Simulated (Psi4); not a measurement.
Single-point calculation of GeH$_{2}$

System: GeH$_{2}$, multiplicity 3.
Method: M06-2X/cc-pVDZ, UKS (Psi4 1.11).

The geometry is that of the parent species in another charge or spin state. The geometry comes from this level: GFN2-xTB.

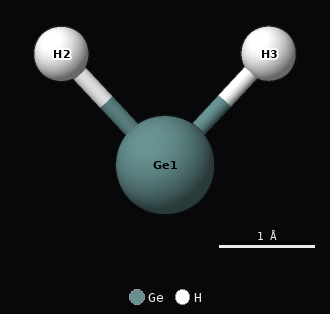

Fig. 1: The structure (ball-and-stick view, seen on its broad side; atoms are numbered from 1 in the order of the input). Sticks mark near contacts. Bond lengths as drawn: Ge–H 1.61 Å.

Input file (calc.inp)
```
memory 1600 MB

molecule m {
  0 3
  Ge     0.004590    -0.009050    -0.781020
  H      1.098840    -0.017820     0.398440
  H     -1.103430     0.026870     0.382580
  symmetry c1
}

set reference uks
set puream true
set scf_type pk
set dft_radial_points 99
set dft_spherical_points 590
set maxiter 150

result, w = energy('m06-2x/cc-pVDZ', return_wfn=True)
```

Command:
```bash
psi4 -i calc.inp -o calc.out -n 1
```

The program's output
```
Psi4 1.11 release

   => Loading Basis Set <=

    Name: CC-PVDZ
    Role: ORBITAL
    Keyword: BASIS

         ---------------------------------------------------------
                                   SCF
                              UKS Reference
                        1 Threads,   1525 MiB Core
         ---------------------------------------------------------

  ==> Geometry <==

    Molecular point group: c1
    Full point group: Cs

    Geometry (in Angstrom), charge = 0, multiplicity = 3:

       Center              X                  Y                   Z               Mass
    ------------   -----------------  -----------------  -----------------  -----------------
         GE          -0.000190056305    -0.031098872425     0.000000000000    73.921177761000
         H           -1.094391641014     1.148438646698     0.000000000000     1.007825032230
         H            1.108331745145     1.132577604312    -0.000000000000     1.007825032230

  Running in c1 symmetry.

  Rotational constants: A =      6.89453  B =      6.25864  C =      3.28061 [cm^-1]
  Rotational constants: A = 206692.72864  B = 187629.20120  C =  98350.07549 [MHz]
  Nuclear repulsion =   21.301569509305626

  Charge       = 0
  Multiplicity = 3
  Electrons    = 34
  Nalpha       = 18
  Nbeta        = 16

  ==> Algorithm <==

  SCF Algorithm Type is PK.
  DIIS enabled.
  MOM disabled.
  Fractional occupation disabled.
  Guess Type is SAD.
  Energy threshold   = 1.00e-06
  Density threshold  = 1.00e-06
  Integral threshold = 1.00e-12

  ==> Primary Basis <==

  Basis Set: CC-PVDZ
    Blend: CC-PVDZ
    Number of shells: 17
    Number of basis functions: 37
    Number of Cartesian functions: 39
    Spherical Harmonics?: true
    Max angular momentum: 2

  ==> DFT Potential <==

   => LibXC <=

    Version 7.1.2

   => Composite Functional: M06-2X <=

    Deriv               =              1
    GGA                 =           TRUE
    Meta                =           TRUE

    Exchange Hybrid     =           TRUE
    MP2 Hybrid          =          FALSE

   => Exchange Functionals <=

    1.0000   XC_HYB_MGGA_X_M06_2X

   => Exact (HF) Exchange <=

    0.5400               HF

   => Correlation Functionals <=

    1.0000   XC_MGGA_C_M06_2X

   => LibXC Density Thresholds  <==

    XC_MGGA_C_M06_2X:  1.00E-12
    XC_HYB_MGGA_X_M06_2X:  1.00E-15

   => Molecular Quadrature <=

    Radial Scheme          =       TREUTLER
    Pruning Scheme         =           NONE
    Nuclear Scheme         =       TREUTLER

    Blocking Scheme        =         OCTREE
    BS radius alpha        =              1
    Pruning alpha          =              1
    Radial Points          =             99
    Spherical Points       =            590
    Total Points           =         166416
    Total Blocks           =           1276
    Max Points             =            256
    Max Functions          =             37
    Weights Tolerance      =       1.00E-15

  ==> Integral Setup <==

  Using in-core PK algorithm.
   Calculation information:
      Number of atoms:                   3
      Number of AO shells:              17
      Number of primitives:            100
      Number of atomic orbitals:        39
      Number of basis functions:        37

      Integral cutoff                 1.00e-12
      Number of threads:                 1

  Performing in-core PK
  Using 494912 doubles for integral storage.
  We computed 11781 shell quartets total.
  Whereas there are 11781 unique shell quartets.

  ==> DiskJK: Disk-Based J/K Matrices <==

    J tasked:                  Yes
    K tasked:                  Yes
    wK tasked:                  No
    Memory [MiB]:              692
    Schwarz Cutoff:          1E-12

  Cached 100.0% of DFT collocation blocks in 0.442 [GiB].

  Minimum eigenvalue in the overlap matrix is 2.2832979970E-02.
  Reciprocal condition number of the overlap matrix is 6.7121311145E-03.
    Using symmetric orthogonalization.

  ==> Pre-Iterations <==

  SCF Guess: Superposition of Atomic Densities via on-the-fly atomic UHF (no occupation information).

   -------------------------
    Irrep   Nso     Nmo
   -------------------------
     A         37      37
   -------------------------
    Total      37      37
   -------------------------

  ==> Iterations <==

                        Total Energy        Delta E     RMS |[F,P]|

   @UKS iter SAD: -2074.00414088979733   -2.07400e+03   0.00000e+00
   @UKS iter   1: -2077.51672107941386   -3.51258e+00   2.62350e-02 DIIS/ADIIS
   @UKS iter   2: -2077.92047123665361   -4.03750e-01   1.53439e-02 DIIS/ADIIS
   @UKS iter   3: -2078.05955035851093   -1.39079e-01   1.38715e-03 DIIS/ADIIS
   @UKS iter   4: -2078.06131702054790   -1.76666e-03   3.33559e-04 DIIS/ADIIS
   @UKS iter   5: -2078.06147646175987   -1.59441e-04   3.48625e-05 DIIS
   @UKS iter   6: -2078.06147928578048   -2.82402e-06   7.01497e-06 DIIS
   @UKS iter   7: -2078.06147938380491   -9.80244e-08   1.39395e-06 DIIS
   @UKS iter   8: -2078.06147939021139   -6.40648e-09   5.57758e-07 DIIS
  Energy and wave function converged.

  ==> Post-Iterations <==

   Electrons on quadrature grid:
      Nalpha   =   18.0000000167 ; deviation = 1.674e-08
      Nbeta    =   16.0000000092 ; deviation = 9.229e-09
      Ntotal   =   34.0000000260 ; deviation = 2.597e-08

   @Spin Contamination Metric:   2.946262630E-03
   @S^2 Expected:                2.000000000E+00
   @S^2 Observed:                2.002946263E+00
   @S   Expected:                1.000000000E+00
   @S   Observed:                1.000000000E+00

    Orbital Energies [Eh]
    ---------------------

    Alpha Occupied:

       1A   -401.075259     2A    -50.589673     3A    -45.116135
       4A    -45.115386     5A    -45.113965     6A     -6.538911
       7A     -4.699803     8A     -4.699578     9A     -4.695585
      10A     -1.428690    11A     -1.427806    12A     -1.427721
      13A     -1.424596    14A     -1.424322    15A     -0.610811
      16A     -0.377410    17A     -0.349944    18A     -0.238033

    Alpha Virtual:

      19A      0.041966    20A      0.096597    21A      0.281886
      22A      0.318652    23A      0.322339    24A      0.341453
      25A      0.383647    26A      0.386109    27A      0.395582
      28A      0.483930    29A      0.540322    30A      0.673113
      31A      0.801266    32A      1.354582    33A      1.378036
      34A      1.461229    35A      1.518612    36A      1.796174
      37A      1.861477

    Beta Occupied:

       1A   -401.071372     2A    -50.586833     3A    -45.112692
       4A    -45.111996     5A    -45.111442     6A     -6.531936
       7A     -4.693755     8A     -4.693254     9A     -4.690448
      10A     -1.425558    11A     -1.423193    12A     -1.422174
      13A     -1.421518    14A     -1.421126    15A     -0.536968
      16A     -0.350193

    Beta Virtual:

      17A     -0.164890    18A     -0.078506    19A      0.052672
      20A      0.070273    21A      0.253591    22A      0.286669
      23A      0.308524    24A      0.316601    25A      0.395865
      26A      0.408251    27A      0.437562    28A      0.474451
      29A      0.526334    30A      0.688702    31A      0.824141
      32A      1.364760    33A      1.393385    34A      1.473887
      35A      1.520462    36A      1.795514    37A      1.874068

    Final Occupation by Irrep:
              A
    DOCC [    16 ]
    SOCC [     2 ]
    NA   [    18 ]
    NB   [    16 ]

  @UKS Final Energy: -2078.06147939021139

   => Energetics <=

    Nuclear Repulsion Energy =             21.3015695093056259
    One-Electron Energy =               -2937.2133432683185674
    Two-Electron Energy =                 875.4178914169988275
    DFT Exchange-Correlation Energy =     -37.5675970481970012
    Empirical Dispersion Energy =           0.0000000000000000
    VV10 Nonlocal Energy =                  0.0000000000000000
    Total Energy =                      -2078.0614793902113888

  UHF NO Occupations:
  HONO-2 :   16  A 1.9991546
  HONO-1 :   17  A 1.0000000
  HONO-0 :   18  A 1.0000000
  LUNO+0 :   19  A 0.0008454
  LUNO+1 :   20  A 0.0004955
  LUNO+2 :   21  A 0.0000424
  LUNO+3 :   22  A 0.0000397

Computation Completed

Properties will be evaluated at   0.000000,   0.000000,   0.000000 [a0]

Properties computed using the SCF density matrix

 Multipole Moments:

 ------------------------------------------------------------------------------------
     Multipole            Electronic (a.u.)      Nuclear  (a.u.)        Total (a.u.)
 ------------------------------------------------------------------------------------

 L = 1.  Multiply by 2.5417464519 to convert [e a0] to [Debye]
 Dipole X            :         -0.0158261            0.0148500           -0.0009761
 Dipole Y            :         -2.7196704            2.4299087           -0.2897616
 Dipole Z            :         -0.0000000           -0.0000000           -0.0000000
 Magnitude           :                                                    0.2897633

 ------------------------------------------------------------------------------------

	total time  =          5 seconds =       0.08 minutes

    Psi4 run time: 0:00:05.41
```

Key numbers

```tsv
quantity	value
outcome	converged
total energy	−2078.061479 hartree
basis functions	37
⟨S²⟩	2.003
dipole moment	0.74 D
hardware	1 thread of Intel Xeon (Granite Rapids), 64 GiB of memory available, shared host
wall time	6.3 s
peak memory	0.86 GiB
```
